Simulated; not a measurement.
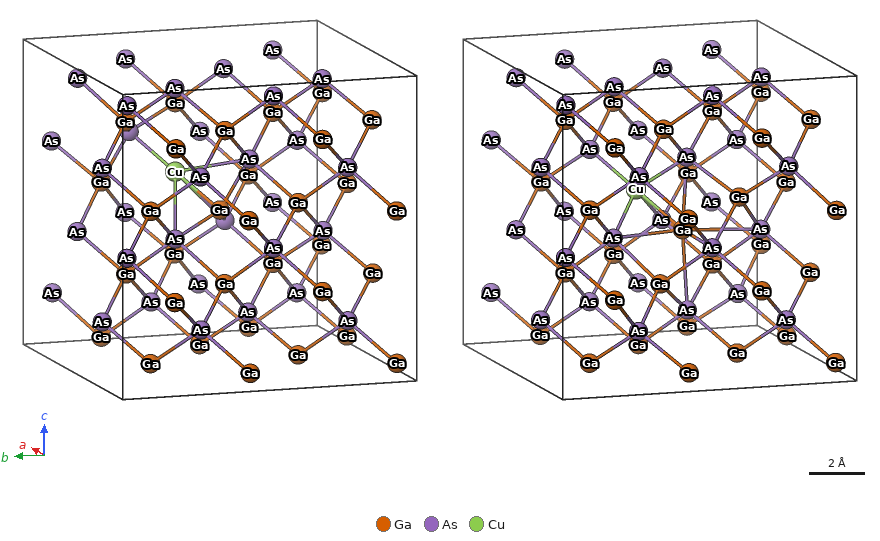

Two geometries of a defect cell of composition Ga32As32Cu, drawn at one scale. One is the start of a relaxation, the other its converged end. The picture is a ball-and-stick view of the cell of the calculation (origin shifted), seen from a free direction.

All numbers below come from DFT, PBEsol, PAW, plane waves. (plane-wave cutoff 420 eV; k-point mesh 1 × 1 × 1; mesh shifted by (0.25, 0.25, 0.25); collinear spin; atoms relaxed in a fixed cell; force threshold 0.03 eV/Å; at most 80 steps)

### Which geometry has the lower energy?

The right one is the relaxed one. The energy falls by 1.992 eV per cell of the calculation in 8 geometry steps. The largest force component goes from 1.7 to 0.0098 eV/Å. A Ga atom moves most: 1.11 Å along [−1 −1 −1]. Largest moves by element: Ga 1.11 Å, As 1.04 Å, Cu 1.03 Å. The cell stays as it was. Some distances before and after: As–Ga 3.874 → 2.971 Å, As–As 3.191 → 4.009 Å, As–Ga 3.780 → 2.970 Å, As–As 3.211 → 4.009 Å. Bond angles that change, for instance: As–Ga–Cu 86.2° → 58.5°, Ga–As–Cu 83.4° → 110.2°, As–Ga–As 84.4° → 111.0°.

Timing: the PBEsol relaxation behind this (65 atoms in its input) took 12 s of wall time on one NVIDIA GB200 GPU, with 8 threads of Arm Neoverse V2. Command: `dft run in.yaml --threads 8 --pin off --max-ram 118750MiB --runs-dir r --events-out ev --progress --plain --backend cuda --devices 0, --max-vram 170GiB`. The host was shared with other jobs. The program was a development build.
